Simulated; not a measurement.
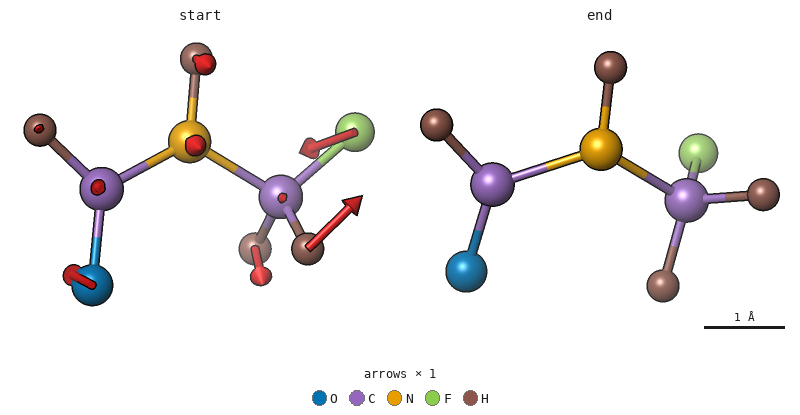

The structure of C2H4FNO before (left) and after (right) a relaxation, at one scale. The red arrows give the displacements, at their true length.

Style: ball-and-stick. Shown at a tilt.

The run prepares the start of a later molecular dynamics calculation, from a guessed geometry.

All numbers below come from an electronic-structure code, UKS B3LYP/STO-3G. Set-up: collinear spin; force threshold 0.02 eV/Å; at most 40 steps.

Q: Summarise the run.

A: The largest move after the best rigid fit is that of the F atom, 1.05 Å. By element the largest moves are F 1.05 Å, H 0.99 Å, O 0.93 Å, N 0.52 Å, C 0.24 Å. Among the contacts that change: C–N 1.399 → 1.497 Å, C–N 1.362 → 1.447 Å, C–F 1.325 → 1.409 Å, C–H 1.089 → 1.121 Å. Among the angles between lasting bonds that change: C–N–H 120.3° → 115.3°, C–N–C 123.9° → 119.0°, F–C–H 114.4° → 109.9°. The energy falls by 19.7 kcal/mol in 24 accepted moves (28 points after the start). Largest force component: 4.1 eV/Å at the start, 0.015 eV/Å at the end. The line search rejected the trial steps at points 2, 17, 22, 26 of the run, counted from 0. The run took 68 s on 1 thread of AMD EPYC 7R43 64-Core Processor (Zen 3) (shared host), peak memory 0.18 GiB.

Limits of the set-up: STO-3G is a minimal basis, so the numbers are rough.
